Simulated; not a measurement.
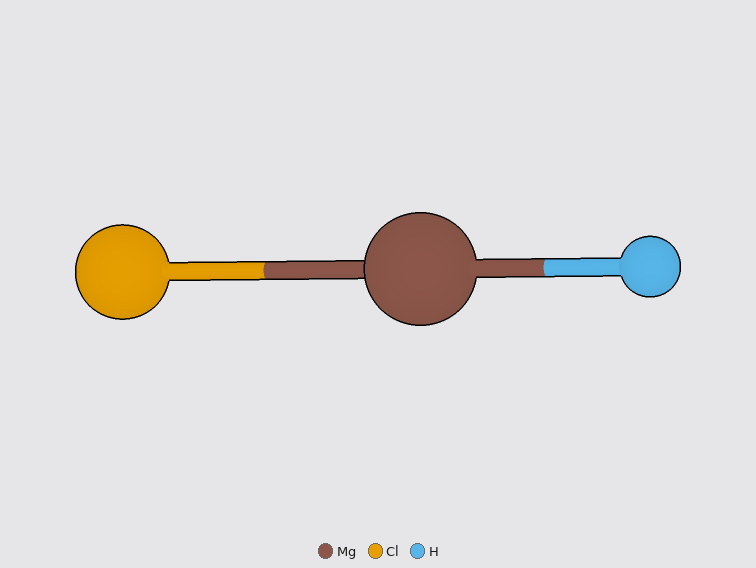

Computed geometry: PBE0-D4/def2-TZVP optimisation.

Describe the molecule.

The molecule is ClHMg. The point group is C∞v. All atoms lie on one line. Coordination: 1 Mg linear.

The parts below concern this one geometry. Atoms keep their numbers from picture to picture.

### Geometry

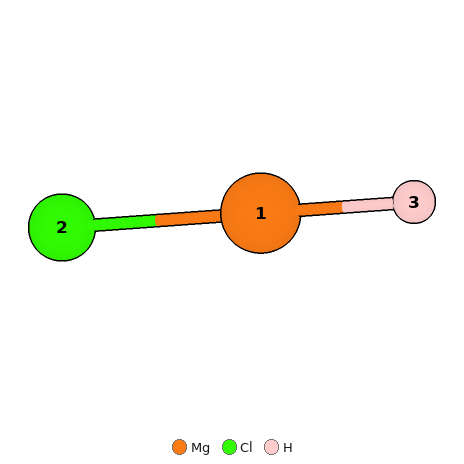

Numbered structure.

Give these bond angles: Cl2–Mg1–H3.

```tsv
angle	degrees
Cl2–Mg1–H3	180.0
```

### Dipole moment

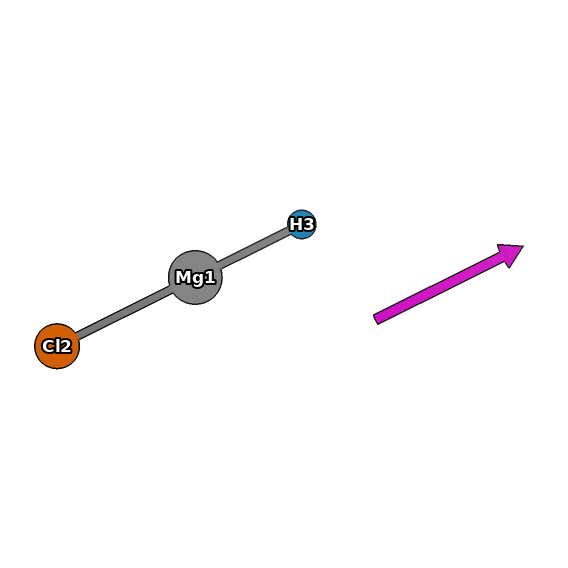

The arrow beside the molecule shows the direction of the dipole moment, from the negative to the positive end (its length means nothing). Properties computed with RKS PBE0-D4/def2-TZVP.

> How large is the dipole moment?

1.57 D; it points from the side of Cl2 to the side of H3 (the outermost atoms at the two ends).

### Electronic properties

Method: RKS PBE0-D4/def2-TZVPP.

> What is the HOMO–LUMO gap?

7.32 eV.

> Estimate the HOMO energy (Kohn–Sham orbital).

−8.28 eV.

### Vibrations

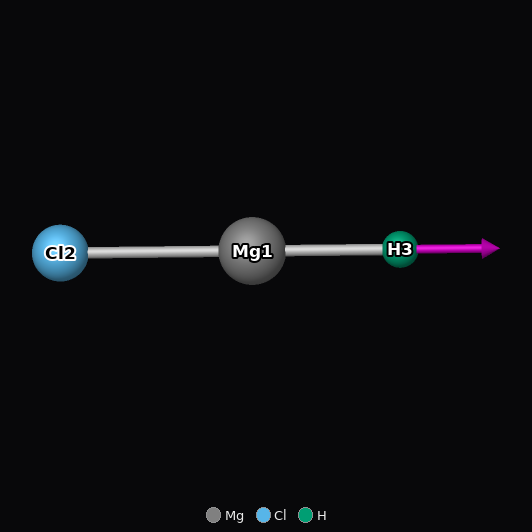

The arrows show one normal mode. Harmonic vibrations computed with RKS PBE0-D4/def2-TZVP at a stationary point of the same level.

> What kind of motion is it?

Mostly Mg–H stretching.

> Estimate its harmonic wavenumber.

1670 cm⁻¹; it is mode 4 of 4 counted from the lowest.

Wall-clock times with 3 atoms in the input: PBE0-D4/def2-TZVPP, 0.5 s; PBE0-D4/def2-TZVP relaxation, 3.7 s; PBE0-D4/def2-TZVP vibrational analysis, 9 s. They ran on 2 threads (processor not recorded). The times give a sense of scale, and aren't a controlled comparison. The program was a development build.
